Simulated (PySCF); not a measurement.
## What a change does: excited-state calculation on C2H5NOSi

System: C2H5NOSi.
Method of the first run: TDDFT PBE0/def2-TZVP, vertical, gas phase, core orbitals frozen in the response (PySCF 2.14.0).

The geometry comes from this level: PBE0-D3(BJ)/def2-SVP. Text and figures count atoms from 1; the logs count them from 0 in places.

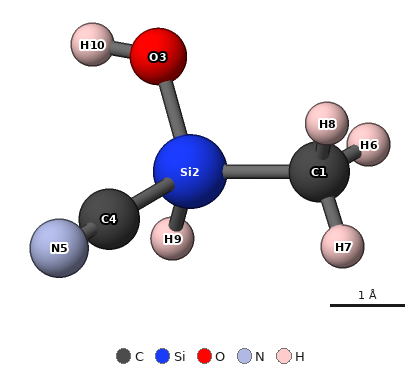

Fig. 1: The structure as given in the input (ball-and-stick view, seen at a tilt; atoms are numbered from 1 in the order of the input).

### Input, the first run
```
{"job": {"kind": "uv", "xc": "PBE0", "basis": "def2-TZVP"}, "charge": 0, "multiplicity": 1}
C     -1.431089    -0.142707     0.055144
Si     0.365168     0.206561     0.329642
O      0.747892     1.616492    -0.452951
C      1.370318    -1.186376    -0.416168
N      1.990822    -2.046708    -0.885347
H     -2.044106     0.659910     0.492625
H     -1.719567    -1.097316     0.519917
H     -1.646790    -0.197768    -1.022255
H      0.758016     0.238249     1.766652
H      1.658276     1.923824    -0.409428
```

The first line tells a small driver script what to run in PySCF; the rest is the geometry in Å.

Command:
```bash
OMP_NUM_THREADS=1 python <driver script> task.json out
```

Hardware: 1 CPU thread, shared host.

### Output (the first run)
```
coarse grid: 9048 points
cycle   1  E = -498.3557374312  dE =  3.824e-01  |g| = 8.039e-01  |ddm| = 2.446e+00
cycle   2  E = -498.0988326839  dE =  2.569e-01  |g| = 1.394e+00  |ddm| = 1.299e+00
cycle   3  E = -498.4687262337  dE = -3.699e-01  |g| = 2.258e-01  |ddm| = 9.311e-01
cycle   4  E = -498.4775300263  dE = -8.804e-03  |g| = 1.060e-01  |ddm| = 1.479e-01
cycle   5  E = -498.4797523775  dE = -2.222e-03  |g| = 2.948e-02  |ddm| = 6.682e-02
cycle   6  E = -498.4799359669  dE = -1.836e-04  |g| = 4.092e-03  |ddm| = 1.912e-02
cycle   7  E = -498.4799399593  dE = -3.992e-06  |g| = 1.231e-03  |ddm| = 3.500e-03
final grid: 83408 points
cycle   8  E = -498.4730012329  dE = -2.910e-05  |g| = 7.532e-03  |ddm| = 2.570e-02
cycle   9  E = -498.4729892456  dE =  1.199e-05  |g| = 1.076e-02  |ddm| = 1.049e-02
cycle  10  E = -498.4730120781  dE = -2.283e-05  |g| = 2.119e-03  |ddm| = 6.468e-03
cycle  11  E = -498.4730129882  dE = -9.101e-07  |g| = 5.303e-04  |ddm| = 1.160e-03
cycle  12  E = -498.4730130362  dE = -4.799e-08  |g| = 2.030e-04  |ddm| = 3.526e-04
cycle  13  E = -498.4730130443  dE = -8.148e-09  |g| = 3.214e-05  |ddm| = 1.241e-04
cycle  14  E = -498.4730130446  dE = -2.384e-10  |g| = 6.785e-06  |ddm| = 2.773e-05
converged SCF energy = -498.4730130446

Static polarisability (au): isotropic 53.712, principal 45.425 50.607 65.102

Singlet excitations
state   eV       nm        f      main configurations
  1   6.7614    183.4   0.00275   H->L 0.70, H-3->L 0.10
  2   7.1484    173.4   0.00227   H-1->L 0.55, H->L 0.14, H-1->L+1 0.08
  3   7.2608    170.8   0.00939   H-2->L 0.39, H->L+1 0.25, H-2->L+1 0.18
  4   7.3391    168.9   0.00182   H-2->L+1 0.34, H-1->L+1 0.24, H-1->L 0.19
  5   7.7113    160.8   0.00224   H-3->L 0.74
  6   7.7779    159.4   0.00780   H-1->L+1 0.34, H-2->L+1 0.32, H->L+1 0.19
  7   8.1835    151.5   0.11496   H-3->L+1 0.45, H->L+1 0.34
  8   8.3208    149.0   0.01938   H-4->L 0.85
  9   8.8354    140.3   0.14677   H-4->L+1 0.53, H-1->L+1 0.12
 10   8.9256    138.9   0.04102   H-5->L 0.30, H-4->L+1 0.22, H->L+2 0.21

Triplet excitations (Tamm-Dancoff, eV): 5.6574 6.1230 6.1728 6.5354
```

For the second run the input was changed thus:
```diff
-"xc": "PBE0"
-"basis": "def2-TZVP"
+"xc": "HF"
+"basis": "def2-SVPD"
+"ip": true
```

What does this change do to the results?

The total energies belong to different models, so their difference says nothing on which is more stable or more accurate. The HOMO goes from −9.31 to −12.62 eV. The LUMO goes from −0.79 to 1.96 eV. The dipole moment goes from 3.32 to 3.43 D. The lowest excitation goes from 6.76 to 6.24 eV. The strongest computed line goes from 8.84 to 9.98 eV (the strongest in each run, whichever transition that is). The method changes from PBE0 to HF. The SCF takes 12 iterations against 14. The basis functions go from 191 to 147.

### Output (the second run)
```
final grid: 83408 points
cycle   1  E = -496.6028050356  dE =  4.059e-01  |g| = 6.331e-01  |ddm| = 3.542e+00
cycle   2  E = -496.6675585534  dE = -6.475e-02  |g| = 4.717e-01  |ddm| = 1.140e+00
cycle   3  E = -496.7127097659  dE = -4.515e-02  |g| = 7.944e-02  |ddm| = 5.324e-01
cycle   4  E = -496.7147073503  dE = -1.998e-03  |g| = 3.684e-02  |ddm| = 1.637e-01
cycle   5  E = -496.7150187378  dE = -3.114e-04  |g| = 6.758e-03  |ddm| = 6.736e-02
cycle   6  E = -496.7150367320  dE = -1.799e-05  |g| = 2.252e-03  |ddm| = 1.700e-02
cycle   7  E = -496.7150387801  dE = -2.048e-06  |g| = 5.778e-04  |ddm| = 6.819e-03
cycle   8  E = -496.7150389111  dE = -1.309e-07  |g| = 1.474e-04  |ddm| = 1.494e-03
cycle   9  E = -496.7150389251  dE = -1.397e-08  |g| = 5.579e-05  |ddm| = 3.340e-04
cycle  10  E = -496.7150389290  dE = -3.985e-09  |g| = 3.217e-05  |ddm| = 1.156e-04
cycle  11  E = -496.7150389309  dE = -1.851e-09  |g| = 1.298e-05  |ddm| = 9.618e-05
cycle  12  E = -496.7150389312  dE = -2.932e-10  |g| = 4.502e-06  |ddm| = 4.630e-05
converged SCF energy = -496.7150389312

Static polarisability (au): isotropic 52.163, principal 45.108 49.490 61.890

Singlet excitations
state   eV       nm        f      main configurations
  1   6.2353    198.8   0.00007   H-1->L+5 0.16
  2   6.8988    179.7   0.00029   H-1->L+1 0.15, H-1->L+5 0.14, H->L+2 0.11
  3   6.9107    179.4   0.00084   H-1->L+2 0.19, H-1->L+5 0.12, H->L+1 0.08
  4   8.8233    140.5   0.00706   H-3->L+1 0.15, H-3->L 0.13
  5   9.0843    136.5   0.00149   H-3->L+5 0.16, H-3->L+2 0.12, H-4->L+5 0.08
  6   9.3192    133.0   0.01727   H->L 0.19, H-2->L 0.18, H-2->L+1 0.09
  7   9.9603    124.5   0.09732   H-3->L 0.21, H-4->L 0.11
  8   9.9753    124.3   0.30859   H->L+1 0.45, H->L 0.16, H-2->L+1 0.13
  9  10.2346    121.1   0.03429   H->L+2 0.48, H->L 0.17
 10  10.4765    118.3   0.10446   H-1->L 0.41, H-1->L+2 0.13, H-1->L+4 0.11

Triplet excitations (Tamm-Dancoff, eV): 4.8625 5.7824 5.7920 6.7330
Vertical ionisation energy (delta-SCF) = 11.0914 eV
```

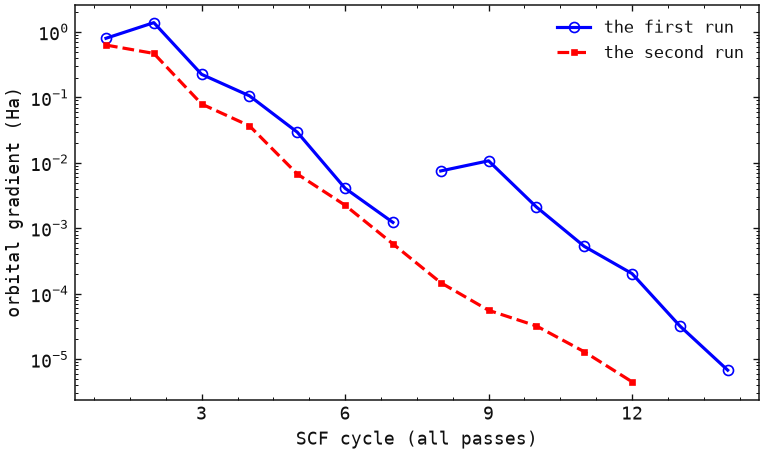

Fig. 2: Convergence of the two runs: orbital gradient against the SCF cycle. A break in a curve parts two SCF passes (coarse and final grid). The first run takes 14 cycles in all, and the second run takes 12.

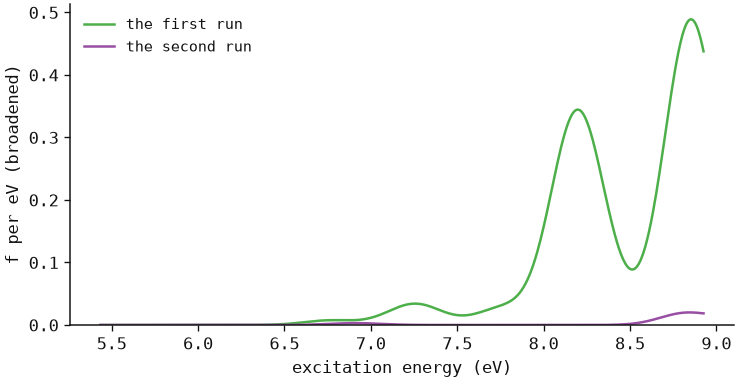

Fig. 3: Absorption of the two runs from their computed states, each broadened by a Gaussian of 0.35 eV full width; the range ends where the shorter list of states ends.

### The two runs side by side

| quantity | the first run | the second run |
| --- | --- | --- |
| outcome | converged | converged |
| total energy (hartree) | −498.473013 | −496.715039 |
| HOMO (eV) | −9.31 | −12.62 |
| LUMO (eV) | −0.79 | 1.96 |
| dipole moment (D) | 3.32 | 3.43 |
| lowest excitation (eV) | 6.76 | 6.24 |
| SCF iterations | 14 | 12 |
| strongest computed line (eV) | 8.84 | 9.98 |
| basis functions | 191 | 147 |
| wall time (shared host) | 29 s | 30 s |

Hardware used for the timed runs behind this: one thread of Arm Neoverse N1. The machines were shared with other jobs.
